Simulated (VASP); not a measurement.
Geometry relaxation, with input and output: GaP (part 1 of 2)

- system: GaP (F-43m, 2 atoms in the cell)
- method: Kohn-Sham DFT of a periodic cell, r2SCAN with rVV10, VASP PAW PBE potentials, recommended, no spin polarisation (VASP 6.6.1)

The structure was built on a prototype by a generator; it need not be a known phase. It belongs to a series of runs on one base structure; here: ladder = r2scan-rvv10.

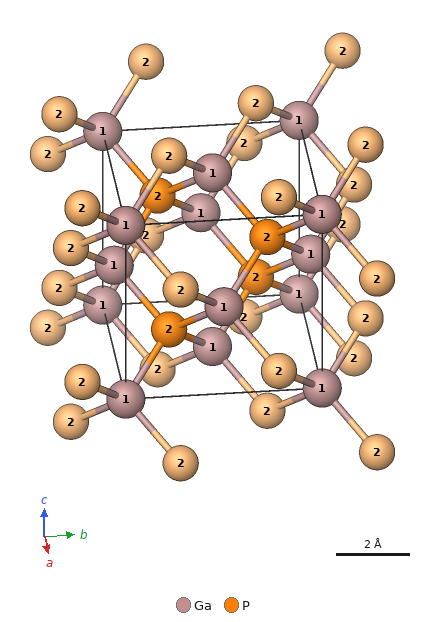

Figure 1. The input geometry (ball-and-stick view of the cell 4 times as large as that of the calculation, set on its symmetry axes, seen at an oblique angle; neighbours outside the cell are drawn fainter; atoms are numbered from 1 in the order of the input).

INCAR
```
ALGO     = Normal         # electronic algorithm
BPARAM   = 11.95        
CPARAM   = 0.0093       
EDIFF    = 1E-7           # SCF threshold, eV
EDIFFG   = -0.005         # ionic threshold
ENCUT    = 600            # plane-wave cutoff, eV
IBRION   = 2              # ionic algorithm
ISIF     = 3              # what is computed and relaxed
ISMEAR   = 0              # smearing method
IVDW_NL  = 2            
KPAR     = 4            
LASPH    = T              # aspherical terms in the spheres
LCHARG   = F              # write CHGCAR
LMIXTAU  = T            
LREAL    = F              # projectors in reciprocal space
LUSE_VDW = T            
LWAVE    = F              # write WAVECAR
METAGGA  = R2SCAN         # meta-GGA
NELM     = 120            # most SCF steps
NSW      = 40             # ionic steps
PREC     = Accurate       # precision mode
SIGMA    = 0.02           # smearing width, eV
```

KPOINTS
```
k-points
0
Gamma
  10 10 10
```

POSCAR
```
GaP
1.0
    0.0000000000      2.7200000000      2.7200000000
    2.7200000000      0.0000000000      2.7200000000
    2.7200000000      2.7200000000      0.0000000000
Ga P
1 1
Direct
    0.0000000000      0.0000000000      0.0000000000
    0.2500000000      0.2500000000      0.2500000000
```

Run as:
```bash
cat potpaw_PBE.64/Ga_d/POTCAR potpaw_PBE.64/P/POTCAR > POTCAR
mpirun -np 4 vasp_std > vasp.out
```

OSZICAR
```
N       E                     dE             d eps       ncg     rms          rms(c)
DAV:   1     0.749797008768E+02    0.74980E+02   -0.10396E+04  1246   0.220E+03
DAV:   2    -0.163795535336E+02   -0.91359E+02   -0.87641E+02  1317   0.371E+02
DAV:   3    -0.231151231458E+02   -0.67356E+01   -0.67002E+01  1552   0.818E+01
DAV:   4    -0.232306824704E+02   -0.11556E+00   -0.11551E+00  1462   0.118E+01
DAV:   5    -0.232331688652E+02   -0.24864E-02   -0.24863E-02  1541   0.140E+00    0.486E+00
DAV:   6    -0.209204773581E+02    0.23127E+01   -0.69570E-01  1526   0.195E+01    0.317E+00
DAV:   7    -0.210883761492E+02   -0.16790E+00   -0.45487E-01  1477   0.791E+00    0.151E+00
DAV:   8    -0.209299683523E+02    0.15841E+00   -0.11772E-01  1247   0.491E+00    0.102E+00
DAV:   9    -0.209371418510E+02   -0.71735E-02   -0.19940E-01  1237   0.492E+00    0.258E-01
DAV:  10    -0.209486382612E+02   -0.11496E-01   -0.14519E-01  1237   0.404E+00    0.125E-01
DAV:  11    -0.209520533787E+02   -0.34151E-02   -0.47964E-03  1547   0.616E-01    0.431E-02
DAV:  12    -0.209513892761E+02    0.66410E-03   -0.53484E-04  1352   0.228E-01    0.596E-02
DAV:  13    -0.209522030803E+02   -0.81380E-03   -0.63987E-04  1247   0.300E-01    0.237E-02
DAV:  14    -0.209522124701E+02   -0.93898E-05   -0.23153E-05  1557   0.479E-02    0.274E-02
DAV:  15    -0.209522128106E+02   -0.34056E-06   -0.11107E-05  1252   0.418E-02    0.210E-02
DAV:  16    -0.209522207623E+02   -0.79516E-05   -0.30577E-06  1272   0.223E-02    0.284E-03
DAV:  17    -0.209522203999E+02    0.36242E-06   -0.60866E-07  1452   0.804E-03    0.183E-03
DAV:  18    -0.209522200680E+02    0.33188E-06   -0.31246E-07  1322   0.685E-03    0.812E-04
DAV:  19    -0.209522194044E+02    0.66360E-06   -0.80103E-08   926   0.319E-03    0.656E-04
DAV:  20    -0.209522195961E+02   -0.19173E-06   -0.47949E-08   681   0.287E-03    0.874E-05
DAV:  21    -0.209522196048E+02   -0.86598E-08   -0.36040E-09   626   0.785E-04
   1 F= -.20952220E+02 E0= -.20952220E+02  d E =-.209522E+02
       N       E                     dE             d eps       ncg     rms          rms(c)
DAV:   1    -0.209554895147E+02   -0.32699E-02   -0.42337E-02  1617   0.456E+00    0.341E-01
DAV:   2    -0.209529784629E+02    0.25111E-02   -0.43298E-03  1587   0.175E+00    0.159E-01
DAV:   3    -0.209523222783E+02    0.65618E-03   -0.76081E-04  1507   0.703E-01    0.371E-02
DAV:   4    -0.209522828602E+02    0.39418E-04   -0.22439E-04  1429   0.221E-01    0.915E-03
DAV:   5    -0.209523111560E+02   -0.28296E-04   -0.22442E-05  1227   0.574E-02    0.130E-02
DAV:   6    -0.209523102225E+02    0.93344E-06   -0.11268E-06  1435   0.893E-03    0.109E-02
DAV:   7    -0.209523021715E+02    0.80510E-05   -0.55744E-06  1232   0.330E-02    0.684E-03
DAV:   8    -0.209523055330E+02   -0.33615E-05   -0.57620E-06  1222   0.313E-02    0.399E-03
DAV:   9    -0.209523051262E+02    0.40682E-06   -0.10027E-06  1227   0.106E-02    0.859E-04
DAV:  10    -0.209523051518E+02   -0.25630E-07   -0.40622E-08   616   0.204E-03
   2 F= -.20952305E+02 E0= -.20952305E+02  d E =-.855470E-04
       N       E                     dE             d eps       ncg     rms          rms(c)
DAV:   1    -0.209526535328E+02   -0.34841E-03   -0.41172E-03  1617   0.143E+00    0.106E-01
DAV:   2    -0.209524016811E+02    0.25185E-03   -0.41339E-04  1587   0.530E-01    0.495E-02
DAV:   3    -0.209523318693E+02    0.69812E-04   -0.75887E-05  1507   0.221E-01    0.114E-02
DAV:   4    -0.209523271951E+02    0.46742E-05   -0.21526E-05  1397   0.694E-02    0.294E-03
DAV:   5    -0.209523313050E+02   -0.41099E-05   -0.21885E-06  1227   0.178E-02    0.417E-03
DAV:   6    -0.209523313932E+02   -0.88203E-07   -0.70386E-08   971   0.248E-03
   3 F= -.20952331E+02 E0= -.20952331E+02  d E =-.111788E-03
```

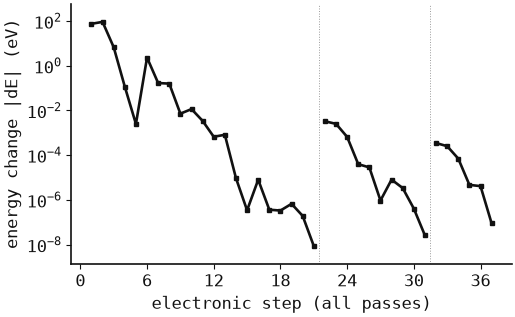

Figure 2. Convergence of the self-consistent field: energy change |dE| against the electronic step. Each stretch between dotted lines is the SCF of one geometry step of a relaxation. The 3 ionic steps take 6 to 21 electronic steps each. The density is held fixed in the first few steps, and dE rises again when its update begins.

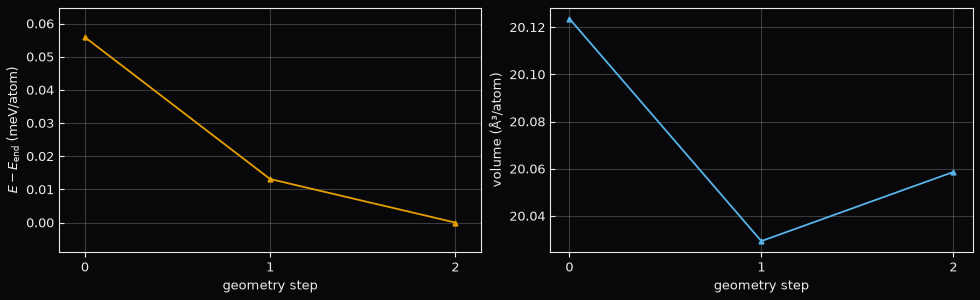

Figure 3. Progress of the relaxation, step by step (steps are counted from 0). After 2 geometry steps the energy has fallen by 0.1 meV per atom. All forces vanish by symmetry, so only the cell relaxes. The atoms keep their places relative to the cell (all moves are under 0.005 Å). Cell: a = b = c 5.440 → 5.434 Å (−0.1 %). Volume −0.3 %. The space group stays F-43m (No. 216).

Parts of OUTCAR
```
BPARAM = 11.95
   EDIFF = 1E-7
   EDIFFG = -0.005
   ENCUT = 600
   IBRION = 2
   ISIF = 3
   ISMEAR = 0
   IVDW_NL = 2
   LASPH = T
   LREAL = F
   METAGGA = R2SCAN
   NELM = 120
   NSW = 40
   PREC = Accurate

 ion  position               nearest neighbor table
   1  0.000  0.000  0.000-   2 2.36   2 2.36   2 2.36   2 2.36
   2  0.250  0.250  0.250-   1 2.36   1 2.36   1 2.36   1 2.36

  LATTYP: Found a face centered cubic cell.
 ALAT       =     5.4400000000

  Lattice vectors:

 A1 = (   0.0000000000,   2.7200000000,   2.7200000000)
 A2 = (   2.7200000000,   0.0000000000,   2.7200000000)
 A3 = (   2.7200000000,   2.7200000000,   0.0000000000)

Analysis of symmetry for initial positions (statically):
=====================================================================
 Subroutine PRICEL returns:
 Original cell was already a primitive cell.

 Routine SETGRP: Setting up the symmetry group for a
 face centered cubic supercell.

 Subroutine GETGRP returns: Found 24 space group operations
 (whereof 24 operations were pure point group operations)
 out of a pool of 48 trial point group operations.

The static configuration has the point symmetry T_d .

Analysis of symmetry for dynamics (positions and initial velocities):
=====================================================================
 Subroutine PRICEL returns:
 Original cell was already a primitive cell.

 Routine SETGRP: Setting up the symmetry group for a
 face centered cubic supercell.

 Subroutine GETGRP returns: Found 24 space group operations
 (whereof 24 operations were pure point group operations)
 out of a pool of 48 trial point group operations.

The dynamic configuration has the point symmetry T_d .

 Subroutine INISYM returns: Found 24 space group operations
 (whereof 24 operations are pure point group operations),
 and found     1 'primitive' translations

----------------------------------------------------------------------------------------

                                     Primitive cell

  volume of cell :      40.2473

  direct lattice vectors                    reciprocal lattice vectors
     0.000000000  2.720000000  2.720000000    -0.183823529  0.183823529  0.183823529
     2.720000000  0.000000000  2.720000000     0.183823529 -0.183823529  0.183823529
     2.720000000  2.720000000  0.000000000     0.183823529  0.183823529 -0.183823529

  length of vectors
     3.846660890  3.846660890  3.846660890     0.318391693  0.318391693  0.318391693

  position of ions in fractional coordinates (direct lattice)
     0.000000000  0.000000000  0.000000000
     0.250000000  0.250000000  0.250000000

  ion indices of the primitive-cell ions
   primitive index   ion index
                 1           1
                 2           2

----------------------------------------------------------------------------------------

 KPOINTS: k-points

Automatic generation of k-mesh.
 Grid dimensions read from file:
 generate k-points for:   10   10   10

 Generating k-lattice:

  Cartesian coordinates                     Fractional coordinates (reciprocal lattice)
    -0.018382353  0.018382353  0.018382353     0.100000000  0.000000000  0.000000000
     0.018382353 -0.018382353  0.018382353     0.000000000  0.100000000  0.000000000
     0.018382353  0.018382353 -0.018382353     0.000000000  0.000000000  0.100000000

  Length of vectors
     0.031839169  0.031839169  0.031839169

  Shift w.r.t. Gamma in fractional coordinates (k-lattice)
     0.000000000  0.000000000  0.000000000

 Subroutine IBZKPT returns following result:
 ===========================================

 Found     47 irreducible k-points:

 Following reciprocal coordinates:
            Coordinates               Weight
  0.000000  0.000000  0.000000      1.000000
  0.100000  0.000000  0.000000      8.000000
  0.200000  0.000000  0.000000      8.000000
  0.300000  0.000000  0.000000      8.000000
  0.400000  0.000000  0.000000      8.000000
  0.500000  0.000000  0.000000      4.000000
  0.100000  0.100000  0.000000      6.000000
  0.200000  0.100000  0.000000     24.000000
  0.300000  0.100000  0.000000     24.000000
  0.400000  0.100000  0.000000     24.000000
  0.500000  0.100000  0.000000     24.000000
 -0.400000  0.100000  0.000000     24.000000
 -0.300000  0.100000  0.000000     24.000000
 -0.200000  0.100000  0.000000     24.000000
 -0.100000  0.100000  0.000000     12.000000
  0.200000  0.200000  0.000000      6.000000
  0.300000  0.200000  0.000000     24.000000
  0.400000  0.200000  0.000000     24.000000
  0.500000  0.200000  0.000000     24.000000
 -0.400000  0.200000  0.000000     24.000000
 -0.300000  0.200000  0.000000     24.000000
 -0.200000  0.200000  0.000000     12.000000
  0.300000  0.300000  0.000000      6.000000
  0.400000  0.300000  0.000000     24.000000
 [... further k-points ...]
   k-points           NKPTS =     47   k-points in BZ     NKDIM =     47   number of bands    NBANDS=     13
   number of dos      NEDOS =    301   number of ions     NIONS =      2
   total plane-waves  NPLWV =  32768
   dimension x,y,z NGX =    32 NGY =   32 NGZ =   32
   dimension x,y,z NGXF=    64 NGYF=   64 NGZF=   64
   ions per type =               1   1
   NGX,Y,Z   is equivalent  to a cutoff of  13.83, 13.83, 13.83 a.u.
   NGXF,Y,Z  is equivalent  to a cutoff of  27.66, 27.66, 27.66 a.u.
 SYSTEM =  unknown system
   PREC   = accura    normal or accurate (medium, high low for compatibility)
   ISTART =      0    job   : 0-new  1-cont  2-samecut
   ICHARG =      2    charge: 1-file 2-atom 10-const
   ISPIN  =      1    spin polarized calculation?
   LNONCOLLINEAR =      F non collinear calculations
   LSORBIT =      F    spin-orbit coupling
   LASPH  =      T    aspherical Exc in radial PAW
   ENCUT  =  600.0 eV  44.10 Ry    6.64 a.u.   7.68  7.68  7.68*2*pi/ulx,y,z
   NELM   =    120;   NELMIN=  2; NELMDL= -5     # of ELM steps
   EDIFF  = 0.1E-06   stopping-criterion for ELM
   LREAL  =      F    real-space projection
   EDIFFG = -.5E-02   stopping-criterion for IOM
   NSW    =     40    number of steps for IOM
   IBRION =      2    ionic relax: 0-MD 1-quasi-New 2-CG
   NFREE  =      1    steps in history (QN), initial steepest desc. (CG)
   ISIF   =      3    stress and relaxation
   ISYM   =      2    0-nonsym 1-usesym 2-fastsym
   POTIM  = 0.5000    time-step for ionic-motion
   TEBEG  =    0.0;   TEEND  =   0.0 temperature during run
   PSTRESS=    0.0 pullay stress
   NELECT =      18.0000    total number of electrons
   NUPDOWN=      -1.0000    fix difference up-down
   EMIN   =  10.00;   EMAX   =-10.00  energy-range for DOS
   EFERMI =   0.00;   METHOD = LEGACY
   ISMEAR =     0;   SIGMA  =   0.02  broadening in eV -4-tet -1-fermi 0-gaus
   EFERMI_NEDOS =   21; number of points for ismear=-14 and -15
   IALGO  =     38    algorithm
   IMIX   =      4    mixing-type and parameters
     AMIX     =   0.40;   BMIX     =  1.00
     AMIX_MAG =   1.60;   BMIX_MAG =  1.00
  volume/ion in A,a.u.               =      20.12       135.80
  Fermi-wavevector in a.u.,A,eV,Ry     =   1.251949  2.365841 21.325462  1.567377
  Thomas-Fermi vector in A             =   2.385873
   LORBIT       =      0    0 simple, 1 ext, 2 COOP (PROOUT), +10 PAW based schemes
   METAGGA = R2SCAN    functional components
   LHFCALC =     F    Hartree Fock is set to
```

Run time: the VASP run behind this (2 atoms in its input) took 2.1 min of wall time on 4 MPI ranks of AMD EPYC 9R45 (Zen 5). The host was shared with other jobs, which can slow a run.
